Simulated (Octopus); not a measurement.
# C2HCl2Si (SMILES C#C[Si](Cl)Cl) at UPBE (scalar, in the pseudopotentials, hscv_pbe potentials, box margin 4.99998 angstrom, extra states 0, grid spacing 0.195002 angstrom, mix field default)

Aim: the vertical ionisation energy of C2HCl2Si at UPBE (scalar, in the pseudopotentials, hscv_pbe potentials, box margin 4.99998 angstrom, extra states 0, grid spacing 0.195002 angstrom, mix field default), from 2 runs. 

The results are computed with Octopus 16.4.

6 further runs of the same task are left out: 6 set aside as unsound or not needed.

### 1 The system as given

C2HCl2Si: 6 atoms, total charge 0, spin state doublet. As SMILES, `C#C[Si](Cl)Cl`. The coordinates come from a PBE0-D4/def2-TZVP relaxation.

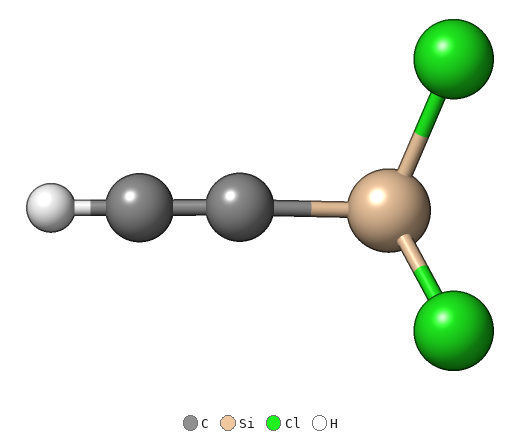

The structure, seen from a chosen angle (carbon grey, silicon light orange, chlorine green, hydrogen white).

### 2 Energy and forces at UPBE (scalar, in the pseudopotentials, hscv_pbe potentials, box margin 4.99998 angstrom, extra states 0, grid spacing 0.195002 angstrom, mix field default)

Command:

```console
$ OMP_NUM_THREADS=1 octopus > gs.log
```

The log of the run:

```text
Version                : 16.4
************************** Calculation Mode **************************
Input: [CalculationMode = gs]
Input: [SpinComponents = polarized]
******************************* Space ********************************
Octopus will run in 3 dimension(s).
Octopus will treat the system as periodic in 0 dimension(s).
Input: [AllElectronType = no]
Input: [PseudopotentialSet = hscv_pbe]
Reading Coordinates from Coordinates block
****************************** Species *******************************
  Species 'C'
    type             : pseudopotential
    file format      : QSO
    valence charge   : 4.0
    atomic number    :   6
    form on file     : semilocal
    orbital origin   : from file
    lmax             : 1
    llocal           : 1
    projectors per l : 1
    total projectors : 1
    application form : kleinman-bylander
    orbitals         :  4
    bound orbitals   :  4
** Warning:
**   Eigenstate for l =  2 is not normalized
**   (abs(1 - norm) =     0.024310)
  Species 'Si'
    type             : pseudopotential
    file format      : QSO
    valence charge   : 4.0
    atomic number    :  14
    form on file     : semilocal
    orbital origin   : from file
    lmax             : 2
    llocal           : 2
    projectors per l : 1
    total projectors : 2
    application form : kleinman-bylander
[... 2 lines left out ...]
** Warning:
[... 109 lines left out ...]
** Warning:
[... 43 lines left out ...]
Converged eigenvectors: 0
#  State  Spin  Eigenvalue [eV]  Occupation    Error
[... 5 lines left out ...]
  [output of 10 eigenvalues skipped: maximum error = 5.2E-01]
[... 19 lines left out ...]
Converged eigenvectors: 0
#  State  Spin  Eigenvalue [eV]  Occupation    Error
[... 5 lines left out ...]
  [output of 10 eigenvalues skipped: maximum error = 3.2E-01]
[... 68 lines left out ...]
Converged eigenvectors: 0
#  State  Spin  Eigenvalue [eV]  Occupation    Error
[... 5 lines left out ...]
  [output of 10 eigenvalues skipped: maximum error = 1.1E-06]
[... 8 lines left out ...]
Local Magnetic Moments (sphere radius [A] =   0.533):
 Ion                    mz
   1         C      -0.023110
   2         C      -0.007738
   3        Si      -0.023610
   4        Cl      -0.015394
   5        Cl      -0.015230
   6         H       0.000566
*********************** SCF CYCLE ITER #   20 ************************
 etot  = -1.24987147E+03 abs_ev   =  4.35E-05 rel_ev   =  1.33E-07
 ediff =        7.04E-06 abs_dens =  1.76E-05 rel_dens =  6.53E-07
Converged eigenvectors: 0
#  State  Spin  Eigenvalue [eV]  Occupation    Error
      1    dn      -21.532252    1.000000   ( 9.1E-07)
      1    up      -21.425555    1.000000   ( 1.2E-06)
      2    dn      -20.924856    1.000000   ( 4.3E-07)
[... 4 lines of this table left out ...]
      4    up      -14.466674    1.000000   ( 5.0E-07)
  [output of 10 eigenvalues skipped: maximum error = 6.9E-07]
     10    dn       -8.510452    1.000000   ( 1.6E-07)
     10    up       -8.410476    1.000000   ( 1.7E-07)
     11    dn       -8.188717    1.000000   ( 1.2E-07)
[... 6 lines of this table left out ...]
     14    up       -3.847640    0.000000   ( 1.8E-07)
                                                              ^
Total Magnetic Moment:
 mz =  -1.000000
Local Magnetic Moments (sphere radius [A] =   0.533):
 Ion                    mz
   1         C      -0.023109
   2         C      -0.007739
   3        Si      -0.023610
   4        Cl      -0.015394
   5        Cl      -0.015230
   6         H       0.000566
Info: SCF converged in   20 iterations
** Warning:
**   Some of the states are not fully converged!
Info: Number of matrix-vector products:       9219
Octopus emitted 4 warnings.
```

Wall time 62 s (1 thread of Intel Xeon 6975P-C (Granite Rapids), shared host); peak memory 0.21 GiB.

### 3 The singlet cation: energy and forces at PBE (scalar, in the pseudopotentials, hscv_pbe potentials, box margin 4.99998 angstrom, extra states 0, grid spacing 0.195002 angstrom, mix field default)

Command:

```console
$ OMP_NUM_THREADS=1 octopus > gs.log
```

The log of the run:

```text
Version                : 16.4
************************** Calculation Mode **************************
Input: [CalculationMode = gs]
Input: [SpinComponents = unpolarized]
******************************* Space ********************************
Octopus will run in 3 dimension(s).
Octopus will treat the system as periodic in 0 dimension(s).
Input: [AllElectronType = no]
Input: [PseudopotentialSet = hscv_pbe]
Reading Coordinates from Coordinates block
****************************** Species *******************************
  Species 'C'
    type             : pseudopotential
    file format      : QSO
    valence charge   : 4.0
    atomic number    :   6
    form on file     : semilocal
    orbital origin   : from file
    lmax             : 1
    llocal           : 1
    projectors per l : 1
    total projectors : 1
    application form : kleinman-bylander
    orbitals         :  4
    bound orbitals   :  4
** Warning:
**   Eigenstate for l =  2 is not normalized
**   (abs(1 - norm) =     0.024310)
  Species 'Si'
    type             : pseudopotential
    file format      : QSO
    valence charge   : 4.0
    atomic number    :  14
    form on file     : semilocal
    orbital origin   : from file
    lmax             : 2
    llocal           : 2
    projectors per l : 1
    total projectors : 2
    application form : kleinman-bylander
[... 2 lines left out ...]
** Warning:
[... 137 lines left out ...]
Converged eigenvectors: 0
#  State  Eigenvalue [eV]  Occupation    Error
[... 9 lines left out ...]
Converged eigenvectors: 0
#  State  Eigenvalue [eV]  Occupation    Error
[... 88 lines left out ...]
Converged eigenvectors: 0
#  State  Eigenvalue [eV]  Occupation    Error
[... 9 lines left out ...]
Converged eigenvectors: 0
#  State  Eigenvalue [eV]  Occupation    Error
[... 6 lines left out ...]
Info: SCF converged in   30 iterations
** Warning:
**   Some of the states are not fully converged!
[... 1 line left out ...]
Octopus emitted 3 warnings.
```

It took 62 s on 1 thread of Intel Xeon 6975P-C (Granite Rapids), shared host; peak memory 0.16 GiB.

### 4 Results

At UPBE (scalar, in the pseudopotentials, hscv_pbe potentials, box margin 4.99998 angstrom, extra states 0, grid spacing 0.195002 angstrom, mix field default):

| quantity | value |
| --- | --- |
| run 1, UPBE: total energy | -45.93193 Eh |
| run 1, UPBE: dipole moment | 1.72 D |
| run 1, UPBE: HOMO energy (highest over α and β) | -5.64 eV |
| singlet cation: total energy | -45.61898 Eh |
| singlet cation: HOMO energy | -12.92 eV |
| singlet cation: largest force on an atom | 3.715 eV/Å |
| vertical ionisation energy (to the singlet cation) | 8.516 eV |

The vertical ionisation energy comes to 8.52 eV (822 kJ/mol). Only the singlet of the ionised species was computed; a triplet could lie lower.
